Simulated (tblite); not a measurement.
# Run report: CH9BNSi2, geometry relaxation (part 1 of 2)

System: CH9BNSi2, multiplicity 2, SMILES [NH]B[SiH2]C[SiH3].
Method: GFN2-xTB geometry optimisation, gas phase (tblite 0.8.0).

It belongs to a series of runs on one base structure; here: H removed from N.

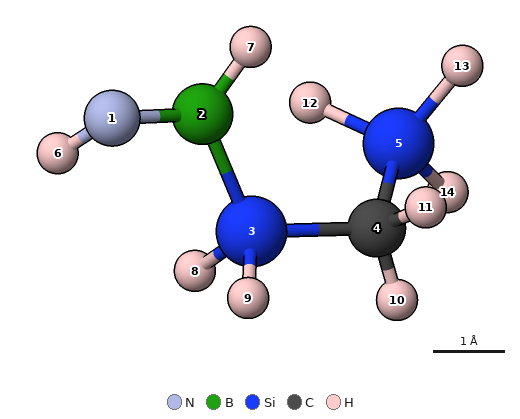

**Figure 1.** The starting structure (ball-and-stick view, seen at a tilt; atoms are numbered from 1 in the order of the input). Bond lengths as drawn: B–H 1.18 Å, B–N 1.54 Å, B–Si 1.90 Å, C–H 1.10 to 1.11 Å, C–Si 1.86 to 1.87 Å, H–N 1.04 Å and H–Si 1.45 to 1.49 Å.

The input
```
{"job": {"kind": "relax", "xc": "GFN2-xTB", "basis": "xTB"}, "charge": 0, "multiplicity": 2}
N      3.222500    -0.154100     0.726600
B      1.688900    -0.034900     0.824800
Si     0.772900     0.549000    -0.734400
C     -0.953000     1.177200    -0.445300
Si    -2.088500    -0.081300     0.334200
H      3.507900    -0.779300    -0.052900
H      1.259200     0.133600     1.910500
H      0.707200    -0.492300    -1.747400
H      1.543600     1.685500    -1.289300
H     -1.375400     1.488100    -1.417800
H     -0.967600     2.066300     0.222300
H     -1.476400    -1.426100     0.425700
H     -2.514800     0.359000     1.686900
H     -3.327000    -0.211200    -0.466200
```

The first line tells a small driver script what to run in tblite; the rest is the geometry in Å.

Machine: 1 CPU thread, shared host.

Launched with:
```bash
OMP_NUM_THREADS=1 python <driver script> task.json out
```

Log
```
step      E/eV     max force
  0    -387.27508    6.389
  1    -388.20708    3.133
  2    -388.23783    6.351
  3    -388.43587    1.537
  4    -388.47662    0.904
  5    -388.54448    1.326
  6    -388.59270    1.368
  7    -388.62191    0.777
  8    -388.63899    0.297
  9    -388.64741    0.385
 10    -388.65872    0.245
 11    -388.66370    0.167
 12    -388.66626    0.118
 13    -388.66758    0.086
 14    -388.66814    0.067
 15    -388.66875    0.068
 16    -388.66965    0.066
 17    -388.67044    0.078
 18    -388.67100    0.066
 19    -388.67144    0.081
 20    -388.67194    0.094
 21    -388.67251    0.084
 22    -388.67301    0.053
 23    -388.67336    0.066
 24    -388.67363    0.057
 25    -388.67384    0.036
 26    -388.67402    0.034
 27    -388.67422    0.042
 28    -388.67449    0.062
 29    -388.67487    0.071
 30    -388.67525    0.056
 31    -388.67553    0.042
 32    -388.67574    0.038
 33    -388.67598    0.047
 34    -388.67630    0.062
 35    -388.67663    0.055
 36    -388.67688    0.035
 37    -388.67706    0.034
 38    -388.67725    0.041
 39    -388.67749    0.047
 40    -388.67775    0.043
 41    -388.67795    0.032
 42    -388.67811    0.031
 43    -388.67831    0.036
 44    -388.67856    0.048
 45    -388.67878    0.042
 46    -388.67891    0.026
 47    -388.67898    0.022
 48    -388.67905    0.021
 49    -388.67912    0.021
 50    -388.67917    0.018
 51    -388.67921    0.018
 52    -388.67925    0.018
 53    -388.67931    0.023
 54    -388.67941    0.028
 55    -388.67952    0.028
 56    -388.67961    0.023
 57    -388.67968    0.021
 58    -388.67974    0.026
 59    -388.67983    0.035
 60    -388.67997    0.041
 61    -388.68018    0.045
 62    -388.68039    0.040
 63    -388.68052    0.028
 64    -388.68059    0.026
 65    -388.68065    0.030
 66    -388.68076    0.030
 67    -388.68091    0.031
 68    -388.68107    0.025
 69    -388.68117    0.026
 70    -388.68124    0.026
 71    -388.68132    0.026
 72    -388.68151    0.045
 73    -388.68186    0.059
 74    -388.68232    0.065
 75    -388.68273    0.053
 76    -388.68309    0.060
 77    -388.68352    0.096
 78    -388.68417    0.126
 79    -388.68544    0.119
 80    -388.68872    0.103
 81    -388.68867    0.093
 82    -388.69023    0.064
 83    -388.69082    0.085
 84    -388.69173    0.076
 85    -388.69309    0.068
 86    -388.69429    0.069
 87    -388.69456    0.135
 88    -388.69543    0.063
 89    -388.69587    0.067
 90    -388.69672    0.076
 91    -388.69800    0.081
 92    -388.69899    0.060
 93    -388.69983    0.068
 94    -388.70019    0.062
 95    -388.70055    0.036
 96    -388.70076    0.042
 97    -388.70138    0.058
 98    -388.70212    0.070
 99    -388.70292    0.075
100    -388.70335    0.041
101    -388.70346    0.022
102    -388.70349    0.030
103    -388.70355    0.021
104    -388.70373    0.027
105    -388.70402    0.037
106    -388.70424    0.031
107    -388.70435    0.017
108    -388.70438    0.015
109    -388.70442    0.014
110    -388.70447    0.024
111    -388.70459    0.032
112    -388.70478    0.035
113    -388.70503    0.032
114    -388.70533    0.031
115    -388.70558    0.036
116    -388.70572    0.038
117    -388.70583    0.037
118    -388.70605    0.037
119    -388.70649    0.048
120    -388.70742    0.098
121    -388.70889    0.157
122    -388.71069    0.176
123    -388.71170    0.164
124    -388.71162    0.136
125    -388.71378    0.068
126    -388.71428    0.061
127    -388.71503    0.067
128    -388.71623    0.049
129    -388.71648    0.037
130    -388.71673    0.041
131    -388.71694    0.038
132    -388.71721    0.055
133    -388.71769    0.056
134    -388.71819    0.050
135    -388.71865    0.046
136    -388.71898    0.031
137    -388.71920    0.039
138    -388.71934    0.025
139    -388.71943    0.014
140    -388.71947    0.018
141    -388.71949    0.020
142    -388.71953    0.020
143    -388.71957    0.018
144    -388.71960    0.014
145    -388.71964    0.015
146    -388.71969    0.018
147    -388.71975    0.023
148    -388.71982    0.028
149    -388.71990    0.028
150    -388.71998    0.022
151    -388.72004    0.020
152    -388.72008    0.017
153    -388.72010    0.010
154    -388.72011    0.009
```

Trajectory as extended XYZ (Å, eV, eV/Å), 16 of the 155 frames kept, from step=0 to step=154
```
14
Properties=species:S:1:pos:R:3:forces:R:3 step=0 energy=-387.27508
N     3.2225   -0.1541    0.7266   -5.7500  -0.8000  -1.0540
B     1.6889   -0.0349    0.8248    6.1350  -0.3160   1.7570
Si    0.7729    0.5490   -0.7344    0.7190   0.5960  -1.0450
C    -0.9530    1.1772   -0.4453   -0.7840   1.1120   0.0340
Si   -2.0885   -0.0813    0.3342   -1.0230  -0.7490   0.5190
H     3.5079   -0.7793   -0.0529    0.1910   0.8660   0.9020
H     1.2592    0.1336    1.9105   -0.1010  -0.1210  -0.2730
H     0.7072   -0.4923   -1.7474   -0.0370  -0.3170  -0.3860
H     1.5436    1.6855   -1.2893   -0.0560  -0.0190  -0.1710
H    -1.3754    1.4881   -1.4178    0.2170   0.0170   0.4640
H    -0.9676    2.0663    0.2223    0.1690  -0.3780  -0.5770
H    -1.4764   -1.4261    0.4257   -0.0710   0.2270   0.0070
H    -2.5148    0.3590    1.6869    0.1840  -0.1210  -0.2670
H    -3.3270   -0.2112   -0.4662    0.2070   0.0030   0.0920
14
Properties=species:S:1:pos:R:3:forces:R:3 step=10 energy=-388.65872
N     2.9942   -0.4367    0.6843   -0.0950   0.0490   0.2200
B     1.8083    0.0495    0.9191   -0.0890  -0.1470   0.0040
Si    0.8069    0.5897   -0.7744    0.0500   0.0200   0.0910
C    -0.9733    1.1774   -0.4355   -0.0600  -0.0110   0.0060
Si   -2.1458   -0.1044    0.3511    0.0020  -0.0180   0.0210
H     3.6425   -0.6392   -0.0436    0.0250  -0.0010  -0.0570
H     1.2606    0.1661    1.9569    0.1310   0.0080  -0.1920
H     0.7301   -0.4957   -1.7720    0.0540   0.0300   0.0140
H     1.5619    1.7062   -1.3722    0.0080   0.0330  -0.1300
H    -1.3879    1.5053   -1.3864   -0.0340  -0.0060  -0.0650
H    -0.9399    2.0699    0.1856    0.0030   0.0220   0.0770
H    -1.4893   -1.4161    0.4349   -0.0520   0.0450  -0.0040
H    -2.5109    0.3377    1.7036   -0.0110  -0.0350  -0.0680
H    -3.3579   -0.2301   -0.4734    0.0670   0.0110   0.0820
14
Properties=species:S:1:pos:R:3:forces:R:3 step=21 energy=-388.67251
N     2.9954   -0.4506    0.7148    0.0100   0.0000   0.0110
B     1.7989    0.0253    0.9090   -0.0190   0.0420  -0.0700
Si    0.8207    0.6129   -0.7801   -0.0260   0.0070   0.0170
C    -0.9698    1.1827   -0.4315   -0.0370  -0.0100   0.0150
Si   -2.1380   -0.1056    0.3570   -0.0090  -0.0020   0.0050
H     3.6435   -0.6408   -0.0197    0.0150  -0.0210   0.0140
H     1.2533    0.1617    1.9331   -0.0380  -0.0110   0.0250
H     0.7656   -0.4808   -1.7688   -0.0010  -0.0120  -0.0060
H     1.5510    1.7144   -1.4416   -0.0010   0.0170  -0.0040
H    -1.3934    1.5080   -1.3821    0.0130  -0.0130   0.0070
H    -0.9502    2.0724    0.1989    0.0340  -0.0240  -0.0010
H    -1.4986   -1.4235    0.4349   -0.0060   0.0310  -0.0030
H    -2.5209    0.3284    1.7056    0.0280  -0.0140  -0.0280
H    -3.3582   -0.2250   -0.4517    0.0370   0.0100   0.0190
14
Properties=species:S:1:pos:R:3:forces:R:3 step=31 energy=-388.67553
N     2.9827   -0.4501    0.7303    0.0150  -0.0140   0.0060
B     1.7847    0.0337    0.8894    0.0040   0.0070  -0.0090
Si    0.8219    0.6247   -0.8022    0.0000  -0.0230   0.0140
C    -0.9668    1.1784   -0.4288   -0.0010   0.0040   0.0000
Si   -2.1311   -0.1088    0.3648    0.0200   0.0090  -0.0060
H     3.6592   -0.6597    0.0271   -0.0040   0.0090   0.0080
H     1.2137    0.1556    1.9033   -0.0270   0.0130   0.0090
H     0.7747   -0.4828   -1.7747   -0.0070  -0.0010  -0.0380
H     1.5289    1.7361   -1.4750   -0.0010  -0.0160   0.0080
H    -1.3991    1.5101   -1.3727   -0.0080   0.0160   0.0160
H    -0.9279    2.0615    0.2093   -0.0190   0.0010  -0.0100
H    -1.4916   -1.4261    0.4313   -0.0110   0.0110  -0.0040
H    -2.4972    0.3201    1.7191    0.0120  -0.0130  -0.0260
H    -3.3528   -0.2132   -0.4434    0.0250  -0.0030   0.0330
14
Properties=species:S:1:pos:R:3:forces:R:3 step=41 energy=-388.67795
N     2.9700   -0.4522    0.7594   -0.0050   0.0070  -0.0200
B     1.7677    0.0325    0.8760   -0.0180  -0.0010  -0.0040
Si    0.8152    0.6150   -0.8280    0.0240   0.0010   0.0140
C    -0.9630    1.1841   -0.4311    0.0080  -0.0240   0.0010
Si   -2.1099   -0.1125    0.3703   -0.0080   0.0080  -0.0010
H     3.6697   -0.6647    0.0799   -0.0120   0.0040   0.0140
H     1.1643    0.1686    1.8707    0.0000  -0.0010   0.0100
H     0.7655   -0.4782   -1.8179   -0.0130   0.0090  -0.0020
H     1.5186    1.7340   -1.4881    0.0290   0.0010  -0.0140
H    -1.4090    1.5282   -1.3643   -0.0040   0.0040   0.0210
H    -0.9112    2.0595    0.2174   -0.0070  -0.0130  -0.0220
H    -1.4782   -1.4348    0.4198   -0.0020   0.0270  -0.0090
H    -2.4569    0.3083    1.7310    0.0120  -0.0110  -0.0020
H    -3.3436   -0.2082   -0.4173   -0.0020  -0.0100   0.0120
14
Properties=species:S:1:pos:R:3:forces:R:3 step=51 energy=-388.67921
N     2.9550   -0.4468    0.7715   -0.0060  -0.0050  -0.0020
B     1.7492    0.0325    0.8724    0.0030   0.0030   0.0010
Si    0.8175    0.6153   -0.8423    0.0010   0.0000   0.0060
C    -0.9590    1.1841   -0.4344   -0.0020  -0.0050   0.0000
Si   -2.1014   -0.1124    0.3731    0.0020  -0.0070   0.0030
H     3.6675   -0.6643    0.1076   -0.0140   0.0070   0.0010
H     1.1376    0.1726    1.8625   -0.0010  -0.0060  -0.0100
H     0.7509   -0.4676   -1.8430    0.0030  -0.0010   0.0120
H     1.5399    1.7251   -1.4999   -0.0010   0.0000   0.0020
H    -1.4141    1.5333   -1.3608    0.0030   0.0060   0.0020
H    -0.9028    2.0556    0.2182   -0.0030   0.0070  -0.0160
H    -1.4656   -1.4318    0.4050    0.0060  -0.0060  -0.0060
H    -2.4281    0.2965    1.7419    0.0070  -0.0010   0.0020
H    -3.3474   -0.2127   -0.3940    0.0010   0.0080   0.0040
14
Properties=species:S:1:pos:R:3:forces:R:3 step=62 energy=-388.68039
N     2.9296   -0.4480    0.7815   -0.0070  -0.0020  -0.0030
B     1.7223    0.0307    0.8774    0.0300  -0.0010   0.0270
Si    0.8191    0.6228   -0.8433   -0.0030  -0.0020  -0.0060
C    -0.9577    1.1924   -0.4447   -0.0070   0.0010  -0.0080
Si   -2.0779   -0.1145    0.3771   -0.0080   0.0010   0.0050
H     3.6417   -0.6521    0.1120   -0.0220   0.0070   0.0240
H     1.0940    0.1608    1.8589    0.0250  -0.0150  -0.0110
H     0.7505   -0.4713   -1.8306    0.0040  -0.0030  -0.0110
H     1.5584    1.7180   -1.5043   -0.0070   0.0140  -0.0050
H    -1.4156    1.5264   -1.3749   -0.0070  -0.0030  -0.0120
H    -0.9111    2.0732    0.1957    0.0030  -0.0010   0.0010
H    -1.4417   -1.4348    0.3667   -0.0080   0.0060  -0.0050
H    -2.3658    0.2735    1.7603    0.0130  -0.0020   0.0060
H    -3.3464   -0.1975   -0.3539   -0.0060   0.0020  -0.0010
14
Properties=species:S:1:pos:R:3:forces:R:3 step=72 energy=-388.68151
N     2.9124   -0.4493    0.7974   -0.0240   0.0060  -0.0140
B     1.7039    0.0286    0.8881    0.0330  -0.0150   0.0270
Si    0.8194    0.6265   -0.8431   -0.0110   0.0110  -0.0100
C    -0.9617    1.1972   -0.4615    0.0080   0.0000  -0.0060
Si   -2.0640   -0.1114    0.3801   -0.0010  -0.0030  -0.0020
H     3.6239   -0.6446    0.1248    0.0010   0.0040   0.0210
H     1.0699    0.1402    1.8686    0.0170   0.0040  -0.0360
H     0.7593   -0.4706   -1.8295    0.0040   0.0070   0.0050
H     1.5586    1.7207   -1.5074   -0.0020   0.0020   0.0110
H    -1.4212    1.5147   -1.3968    0.0040  -0.0190  -0.0110
H    -0.9219    2.0880    0.1650    0.0010  -0.0010   0.0090
H    -1.4340   -1.4330    0.3224   -0.0090  -0.0130  -0.0060
H    -2.2904    0.2511    1.7811   -0.0040   0.0050   0.0010
H    -3.3550   -0.1785   -0.3113   -0.0170   0.0110   0.0140
```

The GFN2-xTB geometry optimisation behind this (14 atoms in its input) needed 0.96 s on one thread of AMD EPYC 7B13, with a peak memory of 0.18 GiB. The machine was shared, so the time is rough.
